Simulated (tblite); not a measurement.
## C5H7FSi2: geometry relaxation (part 1 of 2)

- system: C5H7FSi2, SMILES C#C[SiH2][SiH2]C#CCF
- method: GFN2-xTB geometry optimisation, gas phase (tblite 0.8.0)

It belongs to a series of runs on one base structure; here: constitutional isomer.

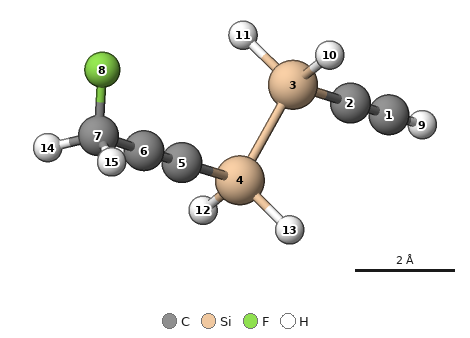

Fig. 1: The starting structure (ball-and-stick view, seen at a tilt; atoms are numbered from 1 in the order of the input). Bond lengths as drawn: C–C 1.20 to 1.46 Å, C–F 1.36 Å, C–H 1.06 to 1.09 Å, C–Si 1.86 to 1.87 Å, H–Si 1.48 to 1.50 Å and Si–Si 2.31 Å.

### The input
```
{"job": {"kind": "relax", "xc": "GFN2-xTB", "basis": "xTB"}, "charge": 0, "multiplicity": 1}
C      4.688700     0.740200     0.096500
C      3.484800     0.830800     0.222300
Si     1.642000     0.961800     0.451400
Si     0.582100    -0.791900    -0.624900
C     -1.274600    -0.672600    -0.399700
C     -2.468700    -0.579500    -0.269400
C     -3.911400    -0.458800    -0.096700
F     -4.160400     0.658500     0.646800
H      5.742700     0.670300    -0.018300
H      1.300600     0.961600     1.905100
H      1.164400     2.260100    -0.119500
H      0.909600    -0.804400    -2.066800
H      1.045400    -2.095900    -0.044900
H     -4.422000    -0.359800    -1.054800
H     -4.327600    -1.312400     0.444600
```

The first line tells a small driver script what to run in tblite; the rest is the geometry in Å.

Machine: 1 CPU thread, shared host.

Command:
```bash
OMP_NUM_THREADS=1 python <driver script> task.json out
```

### Output
```
step      E/eV     max force
  0    -606.76640    0.837
  1    -606.77800    2.021
  2    -606.81236    0.380
  3    -606.82354    0.456
  4    -606.83075    1.030
  5    -606.84304    0.383
  6    -606.84747    0.273
  7    -606.85411    0.286
  8    -606.85850    0.267
  9    -606.86432    0.248
 10    -606.86685    0.133
 11    -606.86777    0.071
 12    -606.86816    0.057
 13    -606.86860    0.057
 14    -606.86896    0.055
 15    -606.86922    0.038
 16    -606.86940    0.031
 17    -606.86955    0.035
 18    -606.86970    0.034
 19    -606.86982    0.029
 20    -606.86991    0.020
 21    -606.86995    0.013
 22    -606.86997    0.011
 23    -606.86999    0.012
 24    -606.87001    0.015
 25    -606.87002    0.018
 26    -606.87004    0.017
 27    -606.87007    0.020
 28    -606.87011    0.027
 29    -606.87015    0.028
 30    -606.87019    0.018
 31    -606.87022    0.012
 32    -606.87024    0.013
 33    -606.87026    0.014
 34    -606.87028    0.014
 35    -606.87030    0.014
 36    -606.87031    0.015
 37    -606.87032    0.010
 38    -606.87033    0.008
```

### Trajectory as extended XYZ (Å, eV, eV/Å), 32 of the 39 frames kept, from step=0 to step=38
```
15
Properties=species:S:1:pos:R:3:forces:R:3 step=0 energy=-606.76640
C     4.6887    0.7402    0.0965   -0.8290   0.0800   0.0840
C     3.4848    0.8308    0.2223    0.8370   0.0090   0.0080
Si    1.6420    0.9618    0.4514   -0.3180   0.2970   0.1120
Si    0.5821   -0.7919   -0.6249    0.0580  -0.3000   0.1720
C    -1.2746   -0.6726   -0.3997    0.5340  -0.0850  -0.1420
C    -2.4687   -0.5795   -0.2694   -0.1060  -0.3100  -0.1790
C    -3.9114   -0.4588   -0.0967    0.5760  -0.1300   0.0310
F    -4.1604    0.6585    0.6468   -0.3900   0.3990   0.2150
H     5.7427    0.6703   -0.0183   -0.3750   0.0050   0.0250
H     1.3006    0.9616    1.9051    0.2710   0.0540  -0.3420
H     1.1644    2.2601   -0.1195    0.3030  -0.2860   0.1930
H     0.9096   -0.8044   -2.0668   -0.2270  -0.0700   0.1330
H     1.0454   -2.0959   -0.0449   -0.3150   0.3260  -0.2320
H    -4.4220   -0.3598   -1.0548   -0.0510   0.1430  -0.2040
H    -4.3276   -1.3124    0.4446    0.0350  -0.1310   0.1260
15
Properties=species:S:1:pos:R:3:forces:R:3 step=1 energy=-606.77800
C     4.6769    0.7413    0.0977    1.8930  -0.1220  -0.2030
C     3.4967    0.8309    0.2224   -1.9860   0.2190   0.3070
Si    1.6374    0.9660    0.4530    0.0420   0.1140   0.0020
Si    0.5829   -0.7962   -0.6224    0.1370  -0.1380   0.1040
C    -1.2670   -0.6738   -0.4018   -0.4670  -0.0210  -0.0270
C    -2.4703   -0.5839   -0.2720    0.9470  -0.3320  -0.2490
C    -3.9032   -0.4607   -0.0962    0.1020   0.0270   0.0290
F    -4.1659    0.6642    0.6499   -0.2660   0.1480   0.0610
H     5.7374    0.6703   -0.0180   -0.5670   0.0170   0.0460
H     1.3045    0.9623    1.9002    0.2390   0.0590  -0.2270
H     1.1687    2.2560   -0.1167    0.2530  -0.1630   0.1390
H     0.9063   -0.8054   -2.0649   -0.2140  -0.0690   0.1250
H     1.0409   -2.0912   -0.0483   -0.2600   0.1890  -0.1670
H    -4.4227   -0.3577   -1.0577    0.0600   0.1100  -0.0170
H    -4.3271   -1.3143    0.4464    0.0860  -0.0390   0.0750
15
Properties=species:S:1:pos:R:3:forces:R:3 step=2 energy=-606.81236
C     4.6835    0.7412    0.0969   -0.2440   0.0340   0.0280
C     3.4893    0.8330    0.2252   -0.3440   0.0930   0.1230
Si    1.6339    0.9707    0.4544    0.0910  -0.0780  -0.0730
Si    0.5848   -0.8011   -0.6194    0.0910   0.0820   0.0320
C    -1.2646   -0.6750   -0.4037    0.0500  -0.0700  -0.0770
C    -2.4631   -0.5906   -0.2764    0.3040  -0.1960  -0.1150
C    -3.8952   -0.4620   -0.0956   -0.1560   0.1500   0.0130
F    -4.1731    0.6704    0.6531   -0.1050  -0.1230  -0.1040
H     5.7277    0.6706   -0.0172   -0.0090  -0.0200  -0.0150
H     1.3100    0.9635    1.8940    0.1920   0.0600  -0.0810
H     1.1747    2.2510   -0.1131    0.1800  -0.0040   0.0660
H     0.9016   -0.8069   -2.0622   -0.1960  -0.0670   0.1060
H     1.0347   -2.0855   -0.0526   -0.1850   0.0010  -0.0760
H    -4.4228   -0.3550   -1.0603    0.1770   0.0750   0.1580
H    -4.3259   -1.3162    0.4486    0.1530   0.0630   0.0150
15
Properties=species:S:1:pos:R:3:forces:R:3 step=4 energy=-606.83075
C     4.6668    0.7442    0.0988   -0.9380   0.0860   0.1130
C     3.4661    0.8416    0.2367    0.9840  -0.0450  -0.0750
Si    1.6336    0.9705    0.4510   -0.1650  -0.1600  -0.0480
Si    0.5932   -0.8003   -0.6133    0.1090   0.2170  -0.0710
C    -1.2442   -0.6829   -0.4135   -1.0270   0.0110   0.0710
C    -2.4512   -0.6113   -0.2879    0.6870   0.0440  -0.0180
C    -3.8897   -0.4552   -0.0935    0.1380  -0.1290   0.0230
F    -4.1894    0.6701    0.6499    0.0920  -0.0710  -0.0550
H     5.7124    0.6695   -0.0172   -0.0900  -0.0060  -0.0020
H     1.3313    0.9696    1.8809    0.0880   0.0390   0.1680
H     1.1956    2.2455   -0.1041    0.0480   0.2280  -0.0640
H     0.8810   -0.8138   -2.0516   -0.0970  -0.0430  -0.0730
H     1.0133   -2.0798   -0.0632   -0.0290  -0.2870   0.0800
H    -4.4105   -0.3458   -1.0539    0.0740   0.0310  -0.0210
H    -4.3128   -1.3140    0.4525    0.1230   0.0850  -0.0290
15
Properties=species:S:1:pos:R:3:forces:R:3 step=5 energy=-606.84304
C     4.6616    0.7450    0.0995   -0.0930   0.0170   0.0170
C     3.4685    0.8423    0.2376    0.1630   0.0120   0.0130
Si    1.6325    0.9680    0.4499   -0.0970  -0.0570  -0.0130
Si    0.5949   -0.7971   -0.6138   -0.0480   0.0860  -0.0330
C    -1.2501   -0.6837   -0.4139    0.1160  -0.0500  -0.0460
C    -2.4471   -0.6121   -0.2885   -0.3500   0.1190   0.1000
C    -3.8876   -0.4558   -0.0931    0.1770  -0.1080  -0.0300
F    -4.1893    0.6686    0.6485    0.1050  -0.0370  -0.0270
H     5.7093    0.6693   -0.0172   -0.1630   0.0020   0.0080
H     1.3340    0.9705    1.8820    0.0880   0.0350   0.1410
H     1.1978    2.2480   -0.1042    0.0590   0.1790  -0.0460
H     0.8782   -0.8149   -2.0515   -0.0900  -0.0400  -0.0940
H     1.0113   -2.0830   -0.0630   -0.0500  -0.2060   0.0480
H    -4.4083   -0.3447   -1.0532    0.0780   0.0160  -0.0310
H    -4.3101   -1.3125    0.4523    0.1050   0.0310  -0.0060
15
Properties=species:S:1:pos:R:3:forces:R:3 step=6 energy=-606.84747
C     4.6600    0.7454    0.0998    0.0500   0.0040  -0.0010
C     3.4690    0.8430    0.2385   -0.0790   0.0250   0.0360
Si    1.6311    0.9666    0.4493   -0.0590   0.0250   0.0170
Si    0.5949   -0.7951   -0.6142   -0.0740  -0.0260  -0.0190
C    -1.2516   -0.6847   -0.4147    0.1580  -0.0430  -0.0460
C    -2.4482   -0.6111   -0.2876   -0.2430   0.0960   0.0780
C    -3.8853   -0.4572   -0.0935    0.0890  -0.0510  -0.0330
F    -4.1880    0.6674    0.6476    0.0980  -0.0180  -0.0110
H     5.7059    0.6693   -0.0171   -0.0950  -0.0010   0.0010
H     1.3365    0.9714    1.8842    0.0880   0.0320   0.1050
H     1.1997    2.2513   -0.1048    0.0690   0.1290  -0.0260
H     0.8756   -0.8159   -2.0527   -0.0860  -0.0370  -0.0880
H     1.0096   -2.0868   -0.0624   -0.0700  -0.1250   0.0160
H    -4.4062   -0.3440   -1.0531    0.0720   0.0030  -0.0390
H    -4.3075   -1.3116    0.4523    0.0820  -0.0130   0.0100
15
Properties=species:S:1:pos:R:3:forces:R:3 step=7 energy=-606.85411
C     4.6534    0.7468    0.1009    0.1580  -0.0100  -0.0140
C     3.4651    0.8463    0.2428   -0.2820   0.0230   0.0400
Si    1.6271    0.9650    0.4483   -0.0350   0.1530   0.0730
Si    0.5948   -0.7927   -0.6146   -0.0920  -0.1970  -0.0180
C    -1.2517   -0.6885   -0.4184    0.0810  -0.0160  -0.0210
C    -2.4483   -0.6112   -0.2870    0.0420   0.0700   0.0370
C    -3.8788   -0.4593   -0.0944   -0.0640   0.0300  -0.0220
F    -4.1862    0.6650    0.6452    0.1020   0.0250   0.0260
H     5.6957    0.6690   -0.0169    0.0340  -0.0050  -0.0100
H     1.3469    0.9749    1.8882    0.0660   0.0240   0.0650
H     1.2086    2.2591   -0.1047    0.0640   0.0600  -0.0030
H     0.8653   -0.8199   -2.0551   -0.0660  -0.0270  -0.0830
H     1.0008   -2.0952   -0.0631   -0.0820  -0.0120  -0.0230
H    -4.3985   -0.3412   -1.0529    0.0420  -0.0310  -0.0740
H    -4.2987   -1.3102    0.4532    0.0310  -0.0860   0.0270
15
Properties=species:S:1:pos:R:3:forces:R:3 step=9 energy=-606.86432
C     4.6393    0.7499    0.1035    0.0340  -0.0070   0.0000
C     3.4516    0.8531    0.2522   -0.1330  -0.0170  -0.0120
Si    1.6154    0.9712    0.4509   -0.0420   0.1250   0.0670
Si    0.5912   -0.7996   -0.6166    0.0440  -0.1710  -0.0260
C    -1.2490   -0.6967   -0.4265   -0.0780   0.0250   0.0300
C    -2.4436   -0.6079   -0.2843    0.2460   0.0160  -0.0240
C    -3.8698   -0.4614   -0.0966   -0.1280   0.0790   0.0240
F    -4.1771    0.6628    0.6428    0.0620   0.0580   0.0530
H     5.6791    0.6680   -0.0173    0.1040  -0.0030  -0.0120
H     1.3709    0.9833    1.8994    0.0020   0.0220   0.0180
H     1.2297    2.2773   -0.1043    0.0160  -0.0020   0.0190
H     0.8411   -0.8293   -2.0639   -0.0270  -0.0190  -0.0240
H     0.9787   -2.1117   -0.0662   -0.0530   0.0520  -0.0390
H    -4.3817   -0.3379   -1.0578   -0.0140  -0.0730  -0.0640
H    -4.2802   -1.3130    0.4563   -0.0340  -0.0880  -0.0100
15
Properties=species:S:1:pos:R:3:forces:R:3 step=10 energy=-606.86685
C     4.6356    0.7506    0.1042   -0.0170  -0.0030   0.0060
C     3.4471    0.8543    0.2542   -0.0260  -0.0280  -0.0310
Si    1.6108    0.9755    0.4532   -0.0290   0.0430   0.0320
Si    0.5906   -0.8050   -0.6180    0.0840  -0.0570  -0.0220
C    -1.2478   -0.6985   -0.4281   -0.0420   0.0260   0.0330
C    -2.4409   -0.6055   -0.2832    0.1310   0.0030  -0.0250
C    -3.8691   -0.4609   -0.0968   -0.0580   0.0520   0.0260
F    -4.1725    0.6635    0.6433    0.0310   0.0440   0.0410
H     5.6766    0.6676   -0.0177    0.0500   0.0010  -0.0050
H     1.3772    0.9860    1.9036   -0.0180   0.0240   0.0110
H     1.2355    2.2829   -0.1042   -0.0050   0.0010   0.0200
H     0.8342   -0.8323   -2.0675   -0.0160  -0.0200  -0.0030
H     0.9719   -2.1159   -0.0674   -0.0300   0.0190  -0.0250
H    -4.3776   -0.3387   -1.0609   -0.0190  -0.0670  -0.0210
H    -4.2760   -1.3156    0.4568   -0.0350  -0.0380  -0.0360
15
Properties=species:S:1:pos:R:3:forces:R:3 step=11 energy=-606.86777
C     4.6350    0.7507    0.1044   -0.0260  -0.0020   0.0060
C     3.4459    0.8538    0.2537    0.0160  -0.0280  -0.0330
Si    1.6089    0.9778    0.4547   -0.0100  -0.0090   0.0070
Si    0.5916   -0.8080   -0.6189    0.0670   0.0210  -0.0120
C    -1.2471   -0.6983   -0.4278    0.0170   0.0200   0.0240
C    -2.4396   -0.6040   -0.2828    0.0180   0.0010  -0.0150
C    -3.8700   -0.4600   -0.0964    0.0070   0.0200   0.0150
F    -4.1701    0.6647    0.6445    0.0120   0.0220   0.0220
H     5.6774    0.6676   -0.0179   -0.0030   0.0040   0.0010
H     1.3779    0.9870    1.9053   -0.0220   0.0260   0.0110
H     1.2363    2.2845   -0.1040   -0.0120   0.0100   0.0180
H     0.8326   -0.8333   -2.0689   -0.0120  -0.0220  -0.0020
H     0.9700   -2.1167   -0.0680   -0.0160  -0.0160  -0.0130
H    -4.3773   -0.3406   -1.0625   -0.0130  -0.0490   0.0120
H    -4.2760   -1.3173    0.4562   -0.0240   0.0020  -0.0430
15
Properties=species:S:1:pos:R:3:forces:R:3 step=12 energy=-606.86816
C     4.6351    0.7505    0.1045   -0.0170  -0.0020   0.0040
C     3.4456    0.8530    0.2527    0.0170  -0.0250  -0.0290
Si    1.6083    0.9784    0.4553    0.0020  -0.0220  -0.0010
Si    0.5931   -0.8087   -0.6194    0.0360   0.0440  -0.0020
C    -1.2465   -0.6976   -0.4271    0.0430   0.0170   0.0190
C    -2.4390   -0.6034   -0.2830   -0.0240   0.0020  -0.0080
C    -3.8705   -0.4592   -0.0960    0.0370   0.0010   0.0050
F    -4.1691    0.6656    0.6454    0.0060   0.0060   0.0080
H     5.6781    0.6677   -0.0179   -0.0260   0.0060   0.0040
H     1.3772    0.9877    1.9060   -0.0200   0.0260   0.0100
H     1.2359    2.2849   -0.1036   -0.0130   0.0120   0.0180
H     0.8324   -0.8338   -2.0693   -0.0090  -0.0220  -0.0060
H     0.9696   -2.1169   -0.0684   -0.0100  -0.0290  -0.0080
H    -4.3778   -0.3424   -1.0628   -0.0080  -0.0320   0.0250
H    -4.2769   -1.3179    0.4551   -0.0140   0.0190  -0.0380
15
Properties=species:S:1:pos:R:3:forces:R:3 step=13 energy=-606.86860
C     4.6348    0.7503    0.1047   -0.0020  -0.0040   0.0000
C     3.4451    0.8516    0.2512    0.0050  -0.0190  -0.0210
Si    1.6078    0.9788    0.4561    0.0150  -0.0190  -0.0030
Si    0.5956   -0.8087   -0.6200   -0.0070   0.0430   0.0080
C    -1.2452   -0.6966   -0.4258    0.0520   0.0170   0.0140
C    -2.4381   -0.6028   -0.2834   -0.0400   0.0030   0.0000
C    -3.8704   -0.4583   -0.0955    0.0540  -0.0160  -0.0080
F    -4.1678    0.6667    0.6465    0.0030  -0.0140  -0.0090
H     5.6781    0.6679   -0.0179   -0.0370   0.0060   0.0050
H     1.3762    0.9891    1.9069   -0.0180   0.0240   0.0050
H     1.2354    2.2857   -0.1027   -0.0110   0.0080   0.0180
H     0.8317   -0.8350   -2.0700   -0.0040  -0.0210  -0.0120
H     0.9686   -2.1178   -0.0691   -0.0050  -0.0290  -0.0070
H    -4.3784   -0.3449   -1.0626   -0.0010  -0.0070   0.0310
H    -4.2780   -1.3181    0.4531   -0.0020   0.0290  -0.0210
15
Properties=species:S:1:pos:R:3:forces:R:3 step=15 energy=-606.86922
C     4.6330    0.7500    0.1052    0.0080  -0.0060  -0.0050
C     3.4431    0.8490    0.2485   -0.0180  -0.0100  -0.0070
Si    1.6070    0.9792    0.4573    0.0100   0.0080   0.0050
Si    0.5989   -0.8074   -0.6206   -0.0370  -0.0070   0.0070
C    -1.2419   -0.6944   -0.4236    0.0120   0.0210   0.0130
C    -2.4356   -0.6023   -0.2844    0.0050   0.0020   0.0060
C    -3.8672   -0.4575   -0.0952    0.0220  -0.0190  -0.0160
F    -4.1656    0.6673    0.6474    0.0090  -0.0260  -0.0220
H     5.6755    0.6685   -0.0176   -0.0070   0.0020   0.0020
H     1.3756    0.9931    1.9087   -0.0150   0.0160  -0.0060
H     1.2357    2.2879   -0.1000   -0.0100  -0.0060   0.0190
H     0.8287   -0.8387   -2.0718    0.0030  -0.0130  -0.0050
H     0.9650   -2.1211   -0.0712   -0.0010   0.0000  -0.0140
H    -4.3780   -0.3484   -1.0609    0.0060   0.0270   0.0080
H    -4.2784   -1.3173    0.4496    0.0140   0.0110   0.0170
15
Properties=species:S:1:pos:R:3:forces:R:3 step=16 energy=-606.86940
C     4.6321    0.7499    0.1052    0.0030  -0.0060  -0.0060
C     3.4421    0.8480    0.2477   -0.0150  -0.0080  -0.0040
Si    1.6068    0.9794    0.4577   -0.0020   0.0100   0.0050
Si    0.5991   -0.8070   -0.6205   -0.0190  -0.0200   0.0000
C    -1.2407   -0.6934   -0.4228   -0.0080   0.0210   0.0130
C    -2.4346   -0.6021   -0.2846    0.0230  -0.0010   0.0050
C    -3.8655   -0.4578   -0.0955   -0.0030  -0.0120  -0.0100
F    -4.1647    0.6667    0.6470    0.0110  -0.0170  -0.0170
H     5.6742    0.6686   -0.0175    0.0090   0.0000   0.0000
H     1.3753    0.9949    1.9092   -0.0140   0.0130  -0.0070
H     1.2359    2.2886   -0.0987   -0.0100  -0.0070   0.0160
H     0.8275   -0.8402   -2.0725    0.0040  -0.0090   0.0030
H     0.9636   -2.1223   -0.0722   -0.0010   0.0100  -0.0150
H    -4.3775   -0.3487   -1.0601    0.0070   0.0280  -0.0090
H    -4.2779   -1.3167    0.4490    0.0160  -0.0040   0.0260
15
Properties=species:S:1:pos:R:3:forces:R:3 step=17 energy=-606.86955
C     4.6314    0.7496    0.1052   -0.0030  -0.0050  -0.0060
C     3.4413    0.8471    0.2468   -0.0060  -0.0070  -0.0020
Si    1.6067    0.9797    0.4582   -0.0130   0.0030   0.0020
Si    0.5988   -0.8071   -0.6205    0.0060  -0.0200  -0.0060
C    -1.2397   -0.6921   -0.4218   -0.0170   0.0190   0.0110
C    -2.4337   -0.6020   -0.2846    0.0230  -0.0040   0.0020
C    -3.8642   -0.4583   -0.0960   -0.0210  -0.0030  -0.0030
F    -4.1637    0.6660    0.6464    0.0100  -0.0030  -0.0070
H     5.6734    0.6688   -0.0174    0.0170  -0.0010  -0.0010
H     1.3747    0.9965    1.9095   -0.0130   0.0110  -0.0050
H     1.2356    2.2891   -0.0973   -0.0110  -0.0040   0.0130
H     0.8267   -0.8416   -2.0729    0.0030  -0.0060   0.0100
H     0.9626   -2.1231   -0.0733    0.0000   0.0120  -0.0140
H    -4.3770   -0.3484   -1.0597    0.0080   0.0230  -0.0210
H    -4.2772   -1.3162    0.4490    0.0180  -0.0160   0.0260
15
Properties=species:S:1:pos:R:3:forces:R:3 step=18 energy=-606.86970
C     4.6310    0.7492    0.1049   -0.0080  -0.0040  -0.0050
C     3.4406    0.8459    0.2458    0.0040  -0.0040   0.0000
Si    1.6064    0.9800    0.4586   -0.0190  -0.0070  -0.0030
Si    0.5986   -0.8074   -0.6206    0.0250  -0.0080  -0.0080
C    -1.2389   -0.6904   -0.4205   -0.0140   0.0140   0.0080
C    -2.4330   -0.6019   -0.2844    0.0100  -0.0070   0.0000
C    -3.8633   -0.4589   -0.0965   -0.0260   0.0030   0.0030
F    -4.1627    0.6652    0.6457    0.0060   0.0110   0.0040
H     5.6731    0.6690   -0.0173    0.0140  -0.0020  -0.0020
H     1.3735    0.9982    1.9096   -0.0110   0.0080  -0.0020
H     1.2349    2.2893   -0.0958   -0.0110   0.0010   0.0080
H     0.8264   -0.8429   -2.0732    0.0020  -0.0040   0.0120
H     0.9619   -2.1235   -0.0745    0.0010   0.0060  -0.0090
H    -4.3766   -0.3477   -1.0597    0.0090   0.0140  -0.0260
H    -4.2764   -1.3161    0.4495    0.0170  -0.0210   0.0200
```

Timing: the GFN2-xTB geometry optimisation behind this (15 atoms in its input) took 0.47 s of wall time on one thread of Arm Neoverse N1, with a peak memory of 0.18 GiB. The machine was shared with other jobs.
